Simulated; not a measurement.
# Band-structure calculation of VMoN$_{2}$

VMoN$_{2}$ (P-3m1, 4 atoms in the cell), computed with DFT PBE, scalar-relativistic, plane waves, PAW, no spin polarisation.

The structure was made by a generator, so it may or may not be a known phase. Figures and captions count atoms from 1; the log counts them from 0 in places.

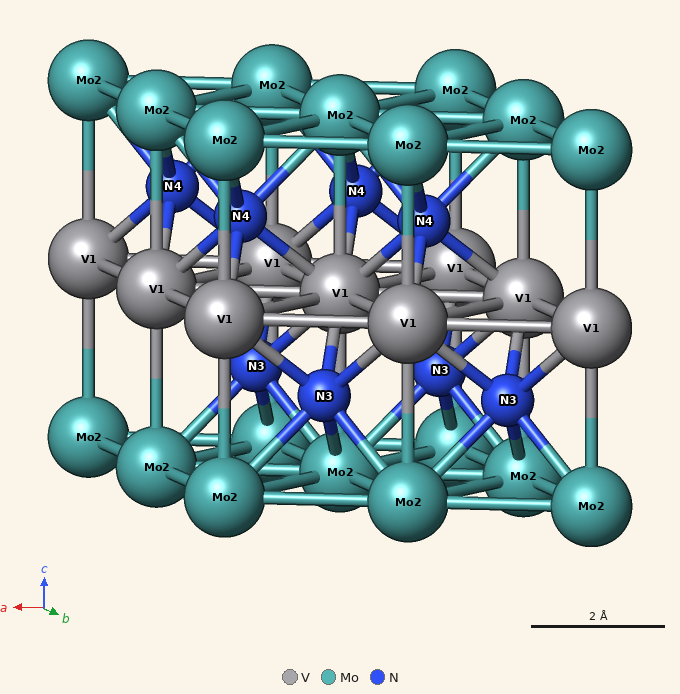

*The input geometry (ball-and-stick view of the cell of the calculation, repeated 2 × 2 × 1, seen at an oblique angle; atoms are numbered from 1 in the order of the input). An atom can appear more than once, as a periodic image.*

Near neighbours in the periodic cell (some may lie outside the picture): V has 2 Mo at 2.74 Å, 6 N at 2.07 Å and 6 V at 2.81 Å; Mo has 6 Mo at 2.81 Å, 6 N at 2.18 Å and 2 V at 2.74 Å; N has 3 Mo at 2.18 Å and 3 V at 2.07 Å.

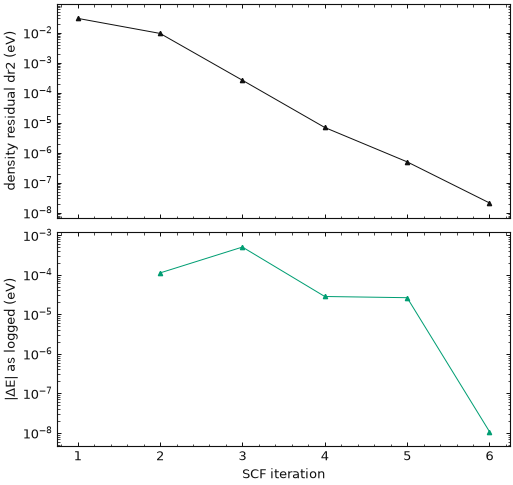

*Convergence of the self-consistent field: density residual dr2 and size of the energy change against the SCF iteration.*

The residual falls at every step.

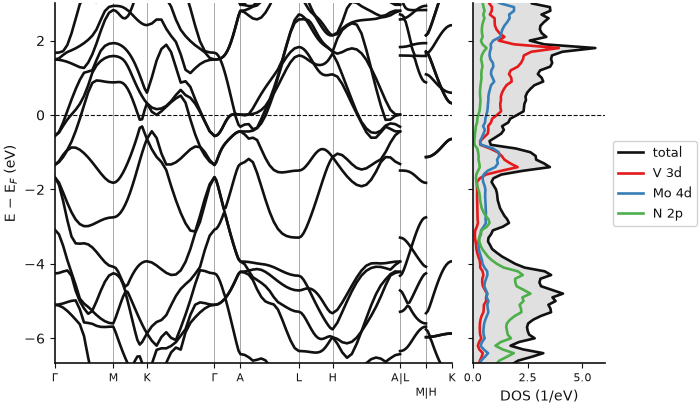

*Band structure along Γ–M–K–Γ–A–L–H–A|L–M|H–K and density of states (projected on Löwdin-orthogonalised atomic shells), with energies from the Fermi level.*

Bands cross the Fermi level: a metal at this level of theory.

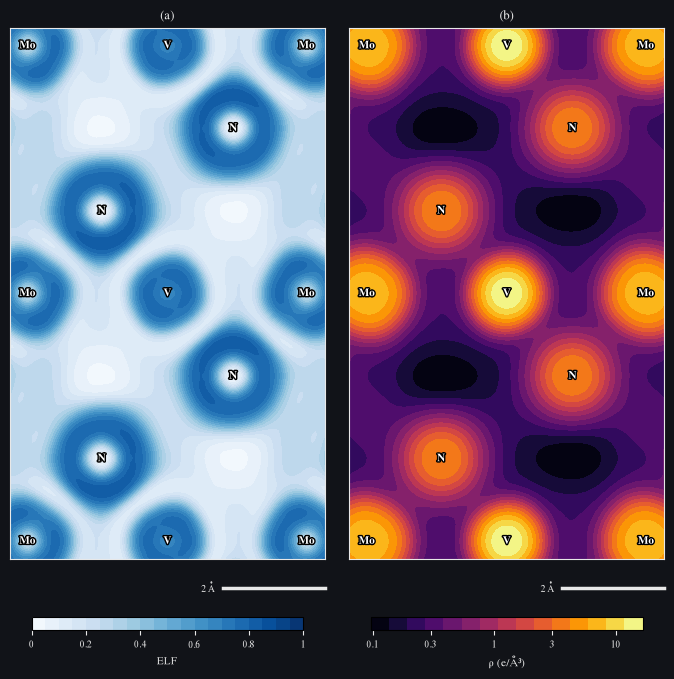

*(a) electron localisation function; (b) valence electron density on the (110) plane of the conventional cell.*

V–N (2.07 Å): ρ is about 0.56 e/Å³ halfway; the ELF is about 0.20 at the midpoint (a polar contact without a shared pair, in a metal). Mo–N (2.18 Å): ρ at the midpoint is about 0.59 e/Å³; the ELF is about 0.20 at the midpoint; a polar contact without a shared pair, in a metal. V–Mo (2.74 Å): ρ is about 0.29 e/Å³ halfway; the ELF is about 0.20 at the midpoint; no localised pair between them. Away from the nuclei the density in this plane falls to 0.1 e/Å³ at its lowest. The strong features right at V and Mo lie inside the PAW spheres (semicore, d or f shells) and say nothing about bonding. Core electrons are frozen (PAW), so the fields are smoothed inside the atomic spheres.

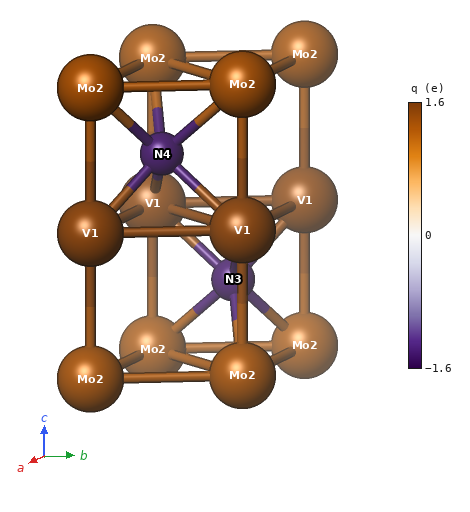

*Bader charges, as the colour of each atom (ball-and-stick view of the cell of the calculation, seen slightly off an axis; atoms are numbered from 1 in the order of the input).*

By element: V +1.55, Mo +1.38 and N −1.46 e.

The input and output of the run follow.

## The input
```yaml
crystal:
  lattice:
    - [2.8102204985, 0.0, 0.0]
    - [-1.4051102492, 2.433722342, 0.0]
    - [0.0, 0.0, 5.4852260383]
  atoms:
    - { symbol: V, position: [0.0, 0.0, 0.5] }
    - { symbol: Mo, position: [0.0, 0.0, 0.0] }
    - { symbol: "N", position: [0.3333333333, 0.6666666667, 0.2647344637] }
    - { symbol: "N", position: [0.6666666667, 0.3333333333, 0.7352655363] }
basis:
  ecutwfc: 420
kpoints:
  mp_grid: { grid: [18, 18, 8] }
  band_path:
    path:
      - [[0.0, 0.0, 0.0], [0.5, 0.0, 0.0], [0.33333333, 0.33333333, 0.0], [0.0, 0.0, 0.0], [0.0, 0.0, 0.5], [0.5, 0.0, 0.5], [0.33333333, 0.33333333, 0.5], [0.0, 0.0, 0.5]]
      - [[0.5, 0.0, 0.5], [0.5, 0.0, 0.0]]
      - [[0.33333333, 0.33333333, 0.5], [0.33333333, 0.33333333, 0.0]]
    npoints: 14
hamiltonian:
  xc: pbe
scf:
  occupations: { method: gaussian, width: 0.1 }
  n_extra_bands: 10
output:
  forces: true
  stress: true
  eigenvalues: true
  populations: true
  dos: { projected: true, de: 0.02, nscf_kmesh: { grid: [22, 22, 10] } }
  bader: true
  write_density: true
  write_potential: true
  elf: true
  volumetric_format: npy
```

Run as:
```bash
dft run input.yaml --threads 1 --pin off --max-ram 2560MiB --backend cpu --events-out ev --progress --plain --runs-dir out
```

## Output
```
scf.n_extra_bands = 10 over 19 filled bands (N_el = 37.0): the run solves 29 bands
Engine: dft, x86_64-unknown-linux-gnu
Pseudopotentials: kind: paw
Pseudopotential: V, paw, valence charge 13, recommended cutoff 420 eV (normal), V.paw
Pseudopotential: Mo, paw, valence charge 14, recommended cutoff 420 eV (normal), Mo.paw
Pseudopotential: N, paw, valence charge 5, recommended cutoff 420 eV (normal), N.paw
Functional definition: PBE
  parameter kappa = 0.804
  parameter beta = 0.06672455060314922
  exchange = pbe_x(kappa = kappa, mu = beta*pi^2/3)
  correlation = pbe_c(beta = beta)
Crystal: 4 atoms, lattice volume = 37.515 Å³
Basis set: ecut = 420 eV, 727 PW (Γ), exchange–correlation on 40×40×80 points (8 copies of the dense FFT grid, shifted against one another)
Bands: 29, of which v1, the nominal top of the filled ones, is band 19 counted from 1 (18 counted from 0)
Symmetry: 12 space group operations
Space group: P-3m1 (ITA 164), of the structure as read, at distance tolerance 3.3e-5 Å
k-points: 266 of 2592
Non-local potential: V, projectors of the file, l = 0: 3, l = 1: 2, l = 2: 3, l = 3: 1
Non-local potential: Mo, projectors of the file, l = 0: 3, l = 1: 2, l = 2: 2, l = 3: 1
Non-local potential: N, projectors of the file, l = 0: 2, l = 1: 2, l = 2: 1
PAW form: soft (Blöchl's): semilocal exchange-correlation on the pseudo side does not see the compensation charge
PAW one-centre angular grid: V, 590 points (default); XC on 64 Gauss nodes
PAW one-centre angular grid: Mo, 590 points (default); XC on 64 Gauss nodes
PAW one-centre angular grid: N, 110 points (default); XC on 64 Gauss nodes
Initial density: superposition of atomic densities (neutral atoms: chi_scale 0, normalization atom), corrected by the library's trained network
Initial wavefunctions: pseudopotential atomic-orbital guess
Functional: x = pbe(κ = 0.804, μ = 0.2195149727645171), c = pbe(β = 0.06672455060314922)
SCF iter   1: F=—  HF=-8639.418803 eV  |F-HF|=—  |Δ(HF+E_count)|=         —  Δρ=6.56e-3  dr2=2.99e-2  ethr=1.77e-3  ⟨swp⟩=5.2  Hψ=30396  notcnv=0  defer=33
preconditioner: auto → Kerker (q_TF=auto, 2.722 Å⁻¹)  [metal: Δε(μ)=0.008 eV  Ē_g=11.405 eV  σ=0.100 eV  W_gap=0.05  n_scr=10 (ndim 8)  ℏωp=27.8 eV  f_vac=0.000  D(μ)=1.99/eV (n_scr^D=22)]
SCF iter   2: F=—  HF=-8639.418914 eV  |F-HF|=—  |Δ(HF+E_count)|=   1.11e-4  Δρ=3.47e-3  dr2=9.42e-3  ethr=8.09e-5  ⟨swp⟩=1.0  Hψ=9843  notcnv=0  defer=101
SCF iter   3: F=—  HF=-8639.418413 eV  |F-HF|=—  |Δ(HF+E_count)|=   5.01e-4  Δρ=4.76e-4  dr2=2.59e-4  ethr=2.55e-5  ⟨swp⟩=1.0  Hψ=6975  notcnv=0  defer=101
SCF iter   4: F=—  HF=-8639.418385 eV  |F-HF|=—  |Δ(HF+E_count)|=   2.81e-5  Δρ=1.31e-4  dr2=6.90e-6  ethr=7.01e-7  ⟨swp⟩=2.3  Hψ=9139  notcnv=0  defer=101
SCF iter   5: F=—  HF=-8639.418359 eV  |F-HF|=—  |Δ(HF+E_count)|=   2.62e-5  Δρ=2.75e-5  dr2=4.94e-7  ethr=1.87e-8  ⟨swp⟩=2.8  Hψ=11647  notcnv=0  defer=101
SCF iter   6: F=-8639.418359 eV  HF=-8639.418359 eV  |F-HF|=6.34e-9  |Δ(HF+E_count)|=   1.07e-8  Δρ=7.36e-6  dr2=2.11e-8  ethr=2.70e-10  ⟨swp⟩=12.0  Hψ=48390  notcnv=0
SCF 1 converged in 6 iterations: F = -8639.418359 eV  dr2 = 2.11e-8
  greatest PAW one-centre occupation: 1.000 electrons in one spin orbital (limit 2), on the V atom at site 0 (counted from 0), in its partial waves of l = 0
NSCF: frozen V_eff on 129 k-points
NSCF: frozen V_eff on 472 k-points
SCF converged after 6 iterations
Free energy (F): -8639.418359 eV
Harris-Foulkes:  -8639.418359 eV  (|F-HF|=6.34e-9)
Internal energy: -8639.408639 eV  (E = F + TS)
E sigma→0 (E₀):  -8639.413499 eV
Entropy (-TS):   -0.009720 eV (-2.430 meV/atom)
Fermi energy:    19.535389 eV
--- Per-component energies (eV) ---
  E_band       = -118.472380
  E_kinetic    = 1043.267465
  E_local      = -1841.782161  (includes V_loc(G=0)·N_el)
  E_nonlocal   = 185.697956
  E_hartree    = 711.369559
  E_xc         = -436.299241
  E_vxc        = -550.353289  (∫ρ·V_xc dr)
  E_paw        = -4567.320478  (= ΣΔE_a)
  E_vpaw       = -378.042304  (= ΣTr[D̂ρ^β])
  E_aug_tail   = 0.000433  (compensation charges beyond the density's cutoff)
  E_ewald      = -3734.342172
  E_smearing   = -0.009720  (= −TS)
  E_closure    = -0.000000  (closes the sum)
  Σ components = -8639.418359   (vs F -8639.418359, Δ=0.00e0)
--- Forces (eV/Å), atoms counted from 1 ---
  atom   1  V     -0.00000000    -0.00000000     0.00000000
  atom   2  Mo     0.00000000    -0.00000000     0.00000000
  atom   3  N      0.00000000    -0.00000000     0.00600339
  atom   4  N     -0.00000000     0.00000000    -0.00600339
  max |Σ_I F_I| component: 4.93e-31 eV/Å
--- Stress (GPa, compression-positive) ---
        0.030572       0.000000       0.000000
        0.000000       0.030572      -0.000000
        0.000000      -0.000000       0.032820
  P = ⅓ Tr σ = 0.0313 GPa (0.313 kbar)
--- Band table (eV; the first three rows and the last of 266) ---
  k-point 0: bands = ["-45.4712", "-42.4170", "-19.4560", "-19.0787", "-19.0787", "-16.6797", "-15.9028", "-15.9028", "2.0358", "4.1857", "10.9709", "14.4346", "14.4346", "15.2767", "16.4551", "17.8668", "17.8668", "18.1925", "18.1925", "18.9709", "18.9709", "21.0260", "21.0260", "21.2084", "24.1433", "24.1433", "25.1794", "26.9293", "31.6888"]
  k-point 1: bands = ["-45.4712", "-42.4171", "-19.4502", "-19.0787", "-19.0787", "-16.6881", "-15.9028", "-15.9028", "2.1037", "4.0797", "11.1232", "14.4996", "14.4996", "14.9968", "16.6957", "17.3172", "17.3172", "18.5874", "18.5874", "19.1187", "19.1187", "20.9884", "21.0618", "21.0618", "24.0138", "24.0138", "25.3100", "27.0455", "31.5027"]
  k-point 2: bands = ["-45.4710", "-42.4174", "-19.4360", "-19.0786", "-19.0786", "-16.7085", "-15.9030", "-15.9030", "2.3009", "3.7956", "11.5452", "14.4027", "14.6927", "14.6927", "16.6394", "16.6394", "17.1991", "18.8389", "18.8389", "19.4371", "19.4371", "20.4161", "21.2620", "21.2620", "23.6453", "23.6453", "25.6768", "27.2800", "31.0968"]
  k-point 265: bands = ["-45.3888", "-42.2263", "-19.4152", "-19.4152", "-19.2994", "-16.7055", "-16.7055", "-16.4639", "4.3308", "4.3308", "12.3332", "12.3332", "13.5655", "13.5655", "13.7739", "14.2094", "18.4051", "18.4051", "20.6270", "21.1887", "21.2396", "21.2396", "21.6775", "21.6775", "25.3271", "25.3271", "30.9485", "30.9485", "32.2090"]
--- Löwdin populations: 4 sites ---
  site symbol       q [e]
     0      V     12.1487
     1     Mo     13.3209
     2      N      5.6923
     3      N      5.6923
  spilling = 0.003940 (of n_electrons = 37.000000)
--- Bader charges: 4 sites ---
  site symbol  charge [e]  shift [e]
     0      V      1.5460     0.0006
     1     Mo      1.3786     0.0001
     2      N     -1.4623     0.0003
     3      N     -1.4623     0.0003
  estimated error of the sums over rays = 6.4e-4 e
```

## File bader_charges.tsv
```
# site	symbol	x_ang	y_ang	z_ang	partial_charge_e	electrons	volume_ang3	relative_density_drop	shared_charge_e	partial_wave_shift_e
# quadrature_error_electrons = 6.4e-4
0	V	0.0000	0.0000	2.7426	1.54598	21.45402	7.80	-	1.54598	0.00060
1	Mo	0.0000	0.0000	0.0000	1.37859	40.62141	10.93	-	1.37859	0.00008
2	N	0.0000	1.6225	1.4521	-1.46228	8.46228	9.39	-	-1.46228	0.00034
3	N	1.4051	0.8112	4.0331	-1.46229	8.46229	9.39	-	-1.46229	0.00034
```

## Results in brief

```tsv
quantity	value
outcome	converged
space group (tolerance 0.01 Å)	P-3m1 (164)
electrons treated	37
free energy	−8639.4184 eV
Fermi energy	19.535 eV
gap on the k-point mesh	none (metallic)
pressure	0.03 GPa
largest force (length of the vector)	0.006 eV/Å
hardware	1 thread of Intel Xeon @ 2.70GHz, 189 GiB of memory available, shared host
wall time	53 s
peak memory	0.61 GiB
```

## Remarks

The run has no spin polarisation, so a magnetic state may lie lower.
